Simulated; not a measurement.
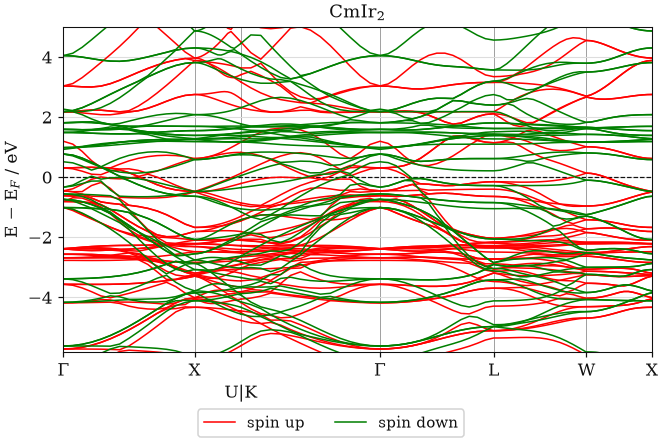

Band structure. Energies are counted from the Fermi level.

This input was run:

```
crystal:
  lattice:
    - [0.0, 3.8129823508, 3.8129823508]
    - [3.8129823508, 0.0, 3.8129823508]
    - [3.8129823508, 3.8129823508, 0.0]
  atoms:
    - { symbol: Cm, position: [0.75, 0.75, 0.75], spin: 7.4 }
    - { symbol: Cm, position: [0.5, 0.5, 0.5], spin: 7.4 }
    - { symbol: Ir, position: [0.125, 0.125, 0.125] }
    - { symbol: Ir, position: [0.625, 0.125, 0.125] }
    - { symbol: Ir, position: [0.125, 0.625, 0.125] }
    - { symbol: Ir, position: [0.125, 0.125, 0.625] }
basis:
  ecutwfc: 420
  ecutrho_ratio: 4
kpoints:
  mp_grid: { grid: [8, 8, 8] }
  band_path:
    path:
      - [[0.0, 0.0, 0.0], [0.5, 0.0, 0.5], [0.625, 0.25, 0.625]]
      - [[0.375, 0.375, 0.75], [0.0, 0.0, 0.0], [0.5, 0.5, 0.5], [0.5, 0.25, 0.75], [0.5, 0.0, 0.5]]
    npoints: 14
hamiltonian:
  xc: pbe
scf:
  occupations: { method: gaussian, width: 0.05 }
  lower_state_search: "off"
  n_extra_bands: 43
output:
  forces: true
  stress: true
  eigenvalues: true
  populations: true
  hubbard: { sites: [{ species: Cm, l: f }] }
  dos: { projected: true, de: 0.02, nscf_kmesh: { grid: [12, 12, 12] } }
  bader: true
  write_density: true
  write_potential: true
  elf: true
  volumetric_format: npy
magnetization:
  spin_polarized: true
checkpoint:
  read: start.run
  write: ck
  compress: false
  write_wavefunctions: false
  write_every: 100000
```

Launched with:
```bash
dft run input.yaml --threads 4 --pin off --max-ram 6144MiB --backend cpu --events-out ev --progress --plain --runs-dir out
```

Does this material conduct, going by its bands?

A metal: bands cross the Fermi level along this path.

Which levels at W lie nearest to the Fermi level?

At W the nearest levels lie 0.10 eV below and 0.13 eV above the Fermi level.

Are there flat bands near the Fermi level?

4 bands within 1.5 eV of the Fermi level are narrower than 0.3 eV along the path; they lie between 0.9 and 1.6 eV and signal localised states.

The run may have settled in a state above the lowest, so this need not be the ground state. Spin-orbit coupling is left out, which matters for Cm and Ir.

Time and hardware: a run of the calculation behind this (6 atoms in its input, 2 SCF iterations) took 42 s (wall time) on 4 threads of Arm Neoverse V2, with a peak memory of 1.3 GiB. The host was shared, and the program was a development build.
